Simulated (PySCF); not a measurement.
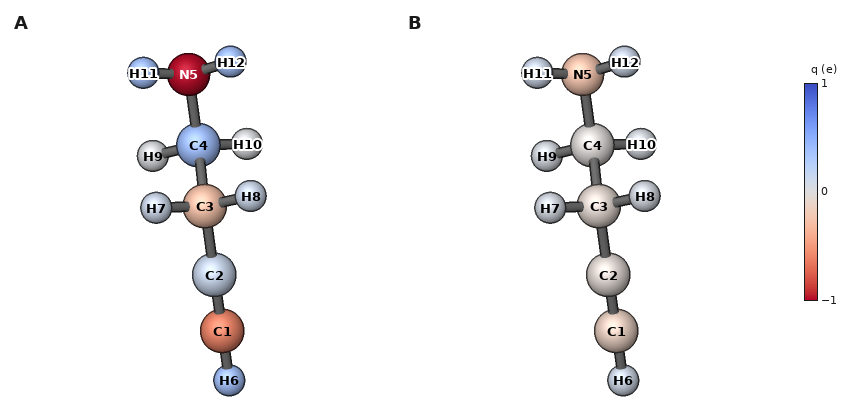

Atomic charges of one calculation by 2 schemes, on one colour scale. The computed structure is the end point of a GFN2-xTB optimisation. No frequency run is at hand to confirm it as a minimum. Computed with PBE0/pcSseg-1 (PySCF 2.14.0).

The schemes are ESP-fitted, Hirshfeld. Which panel shows which?

A ESP-fitted, B Hirshfeld.

List the charges (e), one line for each set of equivalent atoms.

| atom | ESP-fitted | Hirshfeld |
| --- | --- | --- |
| C1 | −0.59 | −0.13 |
| C2 | 0.13 | −0.04 |
| C3 | −0.26 | −0.06 |
| C4 | 0.38 | −0.02 |
| N5 | −0.98 | −0.24 |
| H6 | 0.35 | 0.09 |
| H7, H8 | 0.11 | 0.05 |
| H9, H10 | 0.02 | 0.04 |
| H11, H12 | 0.36 | 0.11 |

The PBE0/pcSseg-1 NMR shielding run behind this (12 atoms in its input) took 8.9 s of wall time on one thread (processor not recorded).
